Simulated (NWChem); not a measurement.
# Property calculation, with input and output: BNH₂F (part 2 of 2)

Continued. System: BNH₂F, multiplicity 2, SMILES N[B]F. Method: PBE/6-311++G(3df,3pd), UKS (NWChem 7.3.0). The geometry comes from this level: PBE0-D4/def2-TZVP.

Geometry of the input (Å):
```
N  -0.3152  0.2846  -0.2983
B  0.2568  -0.9047  0.1193
F  1.1865  -0.9571  1.0606
H  -1.0196  0.3220  -1.0120
H  -0.0585  1.1817  0.0889
```

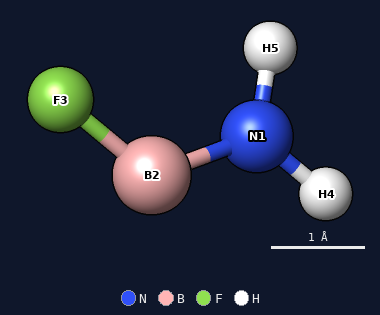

*The structure as given in the input (ball-and-stick view, seen at a tilt; atoms are numbered from 1 in the order of the input).*

## Log, continued
```
   convergence    iter        energy       DeltaE   RMS-Dens  Diis-err    time
 ---------------- ----- ----------------- --------- --------- ---------  ------
 d= 0,ls=0.0,diis     1   -180.4590663836 -2.39D+02  3.99D-03  2.18D-01     5.4
                                                     3.21D-03  2.01D-01
 d= 0,ls=0.0,diis     2   -180.3689255088  9.01D-02  2.01D-03  4.81D-01    10.5
                                                     2.45D-03  4.95D-01
 d= 0,ls=0.0,diis     3   -180.5331622475 -1.64D-01  6.09D-04  2.96D-02    15.6
                                                     4.18D-04  2.87D-02
 d= 0,ls=0.0,diis     4   -180.5387606325 -5.60D-03  3.25D-04  6.20D-03    20.6
                                                     2.17D-04  5.68D-03
 d= 0,ls=0.0,diis     5   -180.5408103218 -2.05D-03  9.44D-05  7.28D-04    25.9
                                                     7.60D-05  7.46D-04
  Resetting Diis
 d= 0,ls=0.0,diis     6   -180.5411237989 -3.13D-04  4.16D-05  1.50D-05    30.7
                                                     1.65D-05  1.19D-05
 d= 0,ls=0.0,diis     7   -180.5411293577 -5.56D-06  2.03D-05  2.09D-06    36.3
                                                     9.06D-06  1.91D-06
 d= 0,ls=0.0,diis     8   -180.5411286585  6.99D-07  1.16D-05  4.10D-06    41.1
                                                     5.88D-06  3.87D-06
 d= 0,ls=0.0,diis     9   -180.5411304844 -1.83D-06  1.73D-06  3.00D-07    46.6
                                                     1.39D-06  2.71D-07
 d= 0,ls=0.0,diis    10   -180.5411305822 -9.78D-08  7.97D-07  1.15D-08    51.6
                                                     5.38D-07  1.33D-08
 d= 0,ls=0.0,diis    11   -180.5411305890 -6.85D-09  2.72D-07  1.22D-09    57.1
                                                     2.24D-07  1.36D-09

         Total DFT energy =     -180.541130589047
      One electron energy =     -364.385821299346
           Coulomb energy =      147.023223457417
    Exchange-Corr. energy =      -22.001325599926
 Nuclear repulsion energy =       58.822792852809

 Numeric. integr. density =       22.999999993427

     Total iterative time =     56.4s

     ---------------------------------------------
      Total Density - Mulliken Population Analysis
     ---------------------------------------------

    Atom       Charge   Shell Charges
 -----------   ------   -------------------------------------------------------
    1 N    7     7.68   1.10  0.89  0.82  0.85  1.79  0.79  1.19  0.10  0.14  0.00  0.01  0.00  0.00
    2 B    5     5.01   1.13  0.85  0.46  0.66  0.86  0.58  0.18  0.06  0.01  0.01  0.16  0.01  0.05
    3 F    9     8.81   1.08  0.92  1.18  1.08  2.33  0.85  1.56 -0.29  0.09  0.00  0.00  0.00  0.00
    4 H    1     0.74   0.27  0.40  0.03 -0.00  0.00  0.03 -0.01  0.00
    5 H    1     0.76   0.27  0.41  0.04  0.01  0.00  0.03 -0.00  0.00

     --------------------------------------------
      Spin Density - Mulliken Population Analysis
     --------------------------------------------

    Atom       Charge   Shell Charges
 -----------   ------   -------------------------------------------------------
    1 N    7    -0.08   0.00 -0.00 -0.00  0.01  0.00 -0.02 -0.03 -0.04 -0.02  0.00  0.00  0.01  0.00
    2 B    5     1.03   0.00 -0.00  0.12  0.12  0.25  0.31  0.12  0.08  0.01  0.00  0.01  0.01 -0.00
    3 F    9    -0.00  -0.00  0.00  0.02  0.01  0.03 -0.00 -0.01 -0.02 -0.03  0.00  0.00  0.00  0.00
    4 H    1    -0.01   0.00  0.00  0.00 -0.01 -0.00 -0.00  0.00 -0.00
    5 H    1     0.06   0.01  0.02  0.02  0.01 -0.00 -0.00  0.00  0.00

     -------------------------------------------
      Total Density - Lowdin Population Analysis
     -------------------------------------------

    Atom       Charge   Shell Charges
 -----------   ------   -------------------------------------------------------
    1 N    7     6.52   1.04  0.93  0.78  0.44  1.48  0.28  1.04  0.09  0.23  0.00  0.03  0.19  0.01
    2 B    5     5.44   1.06  0.89  0.45  0.33  0.91  0.21  0.41  0.08  0.05  0.01  0.44  0.34  0.26
    3 F    9     8.73   1.03  0.96  1.19  0.86  2.21  0.54  1.40  0.14  0.33  0.00  0.00  0.06  0.00
    4 H    1     1.16   0.25  0.32  0.11  0.04  0.01  0.11  0.26  0.07
    5 H    1     1.16   0.25  0.32  0.11  0.04  0.01  0.11  0.26  0.07

     ------------------------------------------
      Spin Density - Lowdin Population Analysis
     ------------------------------------------

    Atom       Charge   Shell Charges
 -----------   ------   -------------------------------------------------------
    1 N    7     0.12   0.00  0.00  0.00  0.01 -0.00 -0.00  0.00  0.02  0.03  0.00  0.00  0.05  0.00
    2 B    5     0.71   0.00  0.00  0.12  0.06  0.22  0.08  0.09  0.05  0.01  0.00  0.03  0.03  0.00
    3 F    9     0.11   0.00  0.00  0.02  0.00  0.03 -0.00 -0.00  0.02  0.02  0.00  0.00  0.02  0.00
    4 H    1     0.02   0.00  0.00  0.00  0.02  0.00  0.00 -0.00  0.00
    5 H    1     0.04   0.01  0.00  0.01  0.02 -0.00  0.00  0.00 -0.00

   alpha - beta orbital overlaps
   -----------------------------

   alpha      1      2      3      4      5      6      7      8      9     10
    beta      1      2      3      4      5      6      7      8      9     10
 overlap   1.000  1.000  1.000  1.000  1.000  0.992  0.990  0.999  1.000  0.994

   alpha     11     12     13     14     15     16     17     18     19     20
    beta     11     12     13     14     15     16     17     19     18     20
 overlap   0.999  0.964  0.971  0.983  0.963  0.938  0.983  0.922  0.974  0.988

   alpha     21     22     23     24     25     26     27     28     29     30
    beta     21     22     23     24     25     26     27     28     29     30
 overlap   0.991  0.996  0.966  0.963  0.986  0.994  0.971  0.960  0.959  0.978

   alpha     31     32     33     34     35     36     37     38     39     40
    beta     32     31     33     34     35     36     37     38     39     40
 overlap   0.754  0.980  0.785  0.982  0.996  0.925  0.930  0.971  0.998  0.984

   alpha     41     42     43     44     45     46     47     48     49     50
    beta     41     42     43     44     45     46     47     48     49     50
 overlap   1.000  0.981  0.974  0.993  0.993  0.974  0.997  0.978  0.997  0.993

   alpha     51     52     53     54     55     56     57     58     59     60
    beta     51     52     53     54     56     55     58     57     59     60
 overlap   0.996  0.998  0.984  0.992  0.853  0.986  0.866  0.997  0.997  0.974

   alpha     61     62     63     64     65     66     67     68     69     70
    beta     63     61     62     64     64     66     67     69     68     71
 overlap   0.880  0.892  0.955  0.677  0.698  0.973  0.850  0.850  0.995  0.992

   alpha     71     72     73     74     75     76     77     78     79     80
    beta     70     72     73     74     75     76     77     78     79     80
 overlap   0.983  0.986  0.995  0.978  0.979  0.990  0.993  0.993  0.997  0.988

   alpha     81     82     83     84     85     86     87     88     89     90
    beta     81     82     83     84     85     86     87     89     88     90
 overlap   0.996  0.993  0.999  0.996  0.999  0.999  0.998  0.998  1.000  1.000

   alpha     91     92     93     94     95     96     97     98     99    100
    beta     91     92     93     94     95     96     97     98     99    100
 overlap   0.935  0.935  1.000  0.999  1.000  0.999  1.000  1.000  0.996  0.996

   alpha    101    102    103    104    105    106    107    108    109    110
    beta    101    102    103    104    105    106    107    108    109    110
 overlap   1.000  0.999  1.000  1.000  1.000  0.998  0.998  0.999  0.997  0.923

   alpha    111    112    113    114    115    116    117    118    119    120
    beta    111    113    112    114    115    116    117    118    119    120
 overlap   0.967  0.923  0.958  0.990  0.999  0.999  0.999  0.999  1.000  1.000

   alpha    121    122    123    124    125    126    127    128    129    130
    beta    121    122    123    124    125    126    127    128    129    130
 overlap   0.999  0.999  1.000  1.000  1.000  1.000  1.000  1.000  1.000  1.000

   alpha    131    132    133    134    135    136    137    138    139    140
    beta    131    132    133    134    135    136    137    138    139    140
 overlap   1.000  1.000  1.000  1.000  0.990  0.990  1.000  1.000  1.000  1.000

   alpha    141    142    143    144    145    146    147    148    149    150
    beta    141    142    143    144    145    146    147    148    149    150
 overlap   1.000  1.000  1.000  1.000  1.000  1.000  0.999  0.999  0.999  0.999

   alpha    151    152    153
    beta    151    152    153
 overlap   1.000  1.000  1.000

     --------------------------
     Expectation value of S2:
     --------------------------
      <S2> =      0.7530 (Exact =     0.7500)

 center of mass
 --------------
 x =   0.81574867 y =  -0.92965271 z =   0.67152163

 moments of inertia (a.u.)
 ------------------
         128.282319418835          57.189563624767         -69.763794766017
          57.189563624767         140.481547143216          49.418808141143
         -69.763794766017          49.418808141143         140.194355307730

     Multipole analysis of the density
     ---------------------------------

     L   x y z        total         alpha         beta         nuclear
     -   - - -        -----         -----         ----         -------
     0   0 0 0     -0.000000    -12.000000    -11.000000     23.000000

     1   1 0 0     -0.445656     -8.531160     -8.313538     16.399042
     1   0 1 0      0.785285     10.779049      8.226029    -18.219793
     1   0 0 1     -0.345156     -6.827388     -6.992837     13.475069

     2   2 0 0    -13.451733    -33.890615    -32.192304     52.631186
     2   1 1 0      0.193108     22.424270     22.076494    -44.307656
     2   1 0 1      0.306247    -23.361217    -23.340605     47.008069
     2   0 2 0    -13.513731    -36.931747    -28.019071     51.437086
     2   0 1 1      0.200226     18.460462     19.202514    -37.462750
     2   0 0 2    -13.360141    -28.715367    -26.961676     42.316902

          -------------
          Dipole Moment
          -------------

 Center of charge (in au) is the expansion point
         X =       0.7130018 Y =      -0.7921649 Z =       0.5858726

   Dipole moment        0.9666507604 A.U.
             DMX       -0.4456557269 DMXEFC        0.0000000000
             DMY        0.7852847241 DMYEFC        0.0000000000
             DMZ       -0.3451558601 DMZEFC        0.0000000000
   -EFC- dipole         0.0000000000 A.U.
   Total dipole         0.9666507604 A.U.

   Dipole moment        2.4569997273 Debye(s)
             DMX       -1.1327524316 DMXEFC        0.0000000000
             DMY        1.9960097607 DMYEFC        0.0000000000
             DMZ       -0.8773053194 DMZEFC        0.0000000000
   -EFC- dipole         0.0000000000 DEBYE(S)
   Total dipole         2.4569997273 DEBYE(S)

 1 a.u. = 2.541766 Debyes

          -----------------
          Quadrupole Moment
          -----------------

 Center of charge (in au) is the expansion point
         X =       0.7130018 Y =      -0.7921649 Z =       0.5858726

 < R**2 > = 150.406386 a.u.  ( 1 a.u. = 0.280023 10**(-16) cm**2 )
 ( also called diamagnetic susceptibility )

   Second moments in atomic units

   Component  Electronic+nuclear     Point charges             Total
  --------------------------------------------------------------------------
      XX          -12.8162266674          0.0000000000        -12.8162266674
      YY          -12.2695812336          0.0000000000        -12.2695812336
      ZZ          -12.9557065168          0.0000000000        -12.9557065168
      XY           -0.7198346335          0.0000000000         -0.7198346335
      XZ            0.8134412608          0.0000000000          0.8134412608
      YZ           -0.5332716281          0.0000000000         -0.5332716281

   Second moments in buckingham(s)

   Component  Electronic+nuclear     Point charges             Total
  --------------------------------------------------------------------------
      XX          -17.2366842235          0.0000000000        -17.2366842235
      YY          -16.5014947664          0.0000000000        -16.5014947664
      ZZ          -17.4242722073          0.0000000000        -17.4242722073
      XY           -0.9681135167          0.0000000000         -0.9681135167
      XZ            1.0940060994          0.0000000000          1.0940060994
      YZ           -0.7172028786          0.0000000000         -0.7172028786

   Quadrupole moments in atomic units

   Component  Electronic+nuclear     Point charges             Total
  --------------------------------------------------------------------------
      XX           -0.2035827922          0.0000000000         -0.2035827922
      YY            0.6163853586          0.0000000000          0.6163853586
      ZZ           -0.4128025663          0.0000000000         -0.4128025663
      XY           -1.0797519502          0.0000000000         -1.0797519502
      XZ            1.2201618911          0.0000000000          1.2201618911
      YZ           -0.7999074421          0.0000000000         -0.7999074421

   Quadrupole moments in buckingham(s)

   Component  Electronic+nuclear     Point charges             Total
  --------------------------------------------------------------------------
      XX           -0.2738007367          0.0000000000         -0.2738007367
      YY            0.8289834490          0.0000000000          0.8289834490
      ZZ           -0.5551827123          0.0000000000         -0.5551827123
      XY           -1.4521702751          0.0000000000         -1.4521702751
      XZ            1.6410091492          0.0000000000          1.6410091492
      YZ           -1.0758043179          0.0000000000         -1.0758043179

 1 a.u. = 1.344911 Buckinghams = 1.344911 10**(-26) esu*cm**2

          ----------------------------
          Mulliken population analysis
          ----------------------------

 Alpha Spin S,P,D,... shell population
 --------------------------------
    Atom          S        P        D        F
 --------------------------------------------------------------------------------------
     1 N      1.83986   1.94911   0.01434   0.00150
     2 B      1.89497   1.00376   0.09792   0.02173
     3 F      1.80493   2.59067   0.00507   0.00023
     4 H      0.34950   0.01472   0.00182   0.00000
     5 H      0.39021   0.01773   0.00193   0.00000

          ----- Alpha Spin gross population on atoms ----

              1  N    7.0     3.80481
              2  B    5.0     3.01837
              3  F    9.0     4.40091
              4  H    1.0     0.36604
              5  H    1.0     0.40987

 Beta Spin  S,P,D,... shell population
 --------------------------------
    Atom          S        P        D        F
 --------------------------------------------------------------------------------------
     1 N      1.88164   1.99379   0.00324   0.00122
     2 B      1.37904   0.50423   0.08493   0.02342
     3 F      1.82660   2.57550   0.00239   0.00020
     4 H      0.35587   0.01461   0.00189   0.00000
     5 H      0.33350   0.01601   0.00192   0.00000

          ----- Beta Spin  gross population on atoms ----

              1  N    7.0     3.87990
              2  B    5.0     1.99162
              3  F    9.0     4.40469
              4  H    1.0     0.37236
              5  H    1.0     0.35144

 Total      S,P,D,... shell population
 --------------------------------
    Atom          S        P        D        F
 --------------------------------------------------------------------------------------
     1 N      3.72150   3.94291   0.01759   0.00272
     2 B      3.27400   1.50800   0.18284   0.04515
     3 F      3.63153   5.16617   0.00746   0.00044
     4 H      0.70537   0.02933   0.00370   0.00000
     5 H      0.72371   0.03373   0.00386   0.00000

          ----- Total      gross population on atoms ----

              1  N    7.0     7.68471
              2  B    5.0     5.00999
              3  F    9.0     8.80559
              4  H    1.0     0.73840
              5  H    1.0     0.76130

          ----- Atomic spin population -----

              1  N    7.0    -0.07509
              2  B    5.0     1.02676
              3  F    9.0    -0.00378
              4  H    1.0    -0.00632
              5  H    1.0     0.05843

          ----- Bond indices -----
  1- 1   0.00000  1- 2   1.16105  1- 3  -0.01634  1- 4   0.90500  1- 5   0.89307
  2- 1   1.16105  2- 2   0.00000  2- 3   1.14380  2- 4  -0.02415  2- 5   0.04524
  3- 1  -0.01634  3- 2   1.14380  3- 3   0.00000  3- 4   0.02516  3- 5  -0.00178
  4- 1   0.90500  4- 2  -0.02415  4- 3   0.02516  4- 4   0.00000  4- 5  -0.00801
  5- 1   0.89307  5- 2   0.04524  5- 3  -0.00178  5- 4  -0.00801  5- 5   0.00000

 Large bond indices
 ------------------
  1   N -  2   B    1.16105
  1   N -  4   H    0.90500
  1   N -  5   H    0.89307
  2   B -  3   F    1.14380

                                                                Free electrons             Valency
                              Number of         Sum of          + Bond indices         - Bond indices
                Valency     Free electrons    Bond indices     =Mulliken charge     = Net spin population
     1  N       2.94456        4.74194          2.94278           7.68471                 0.00178
     2  B       3.32348        2.68404          2.32595           5.00999                 0.99753
     3  F       1.14712        7.65475          1.15084           8.80559                -0.00372
     4  H       0.89805       -0.15961          0.89801           0.73840                 0.00005
     5  H       0.93198       -0.16722          0.92852           0.76130                 0.00345

 Task  times  cpu:       57.2s     wall:       57.2s
 Total times  cpu:       57.3s     wall:       57.3s
```

## Results in brief

| quantity | value |
| --- | --- |
| outcome | converged |
| total energy | −180.541131 hartree |
| basis functions | 153 |
| ⟨S²⟩ | 0.753 |
| dipole moment | 2.46 D |
| wall time | 58 s |
| peak memory | 0.12 GiB |

Hardware: one thread of Intel Xeon Platinum 8488C (Sapphire Rapids). The host was shared with other jobs.
